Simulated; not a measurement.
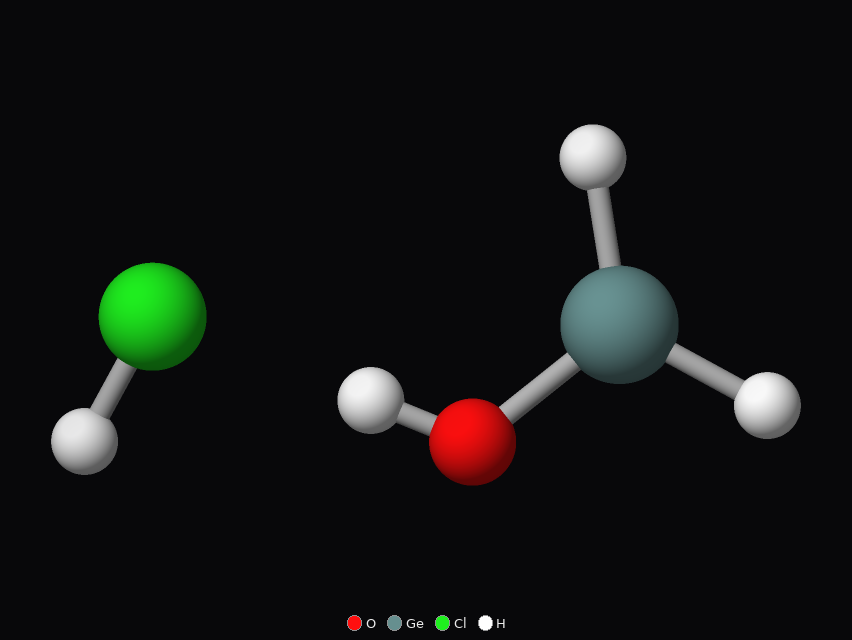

The species has charge +1 and is a spin singlet. The computed structure is the end point of a PBE0-D4/def2-TZVP optimisation. No frequency run is at hand to confirm it as a minimum. Properties computed with RKS PBE0-D4/def2-TZVPP.

Predict the main results.

The species is ClGeH4O(+).
- HOMO energy (Kohn–Sham orbital): −13.73 eV
- LUMO energy (Kohn–Sham orbital): −8.57 eV
- HOMO–LUMO gap: 5.17 eV
- dispersion correction: −7.1 kJ/mol

The PBE0-D4/def2-TZVPP run behind this (7 atoms in its input) took 2.6 s of wall time on 2 threads of Arm Neoverse V1. The host was shared, so the time is rough. The program was a development build.
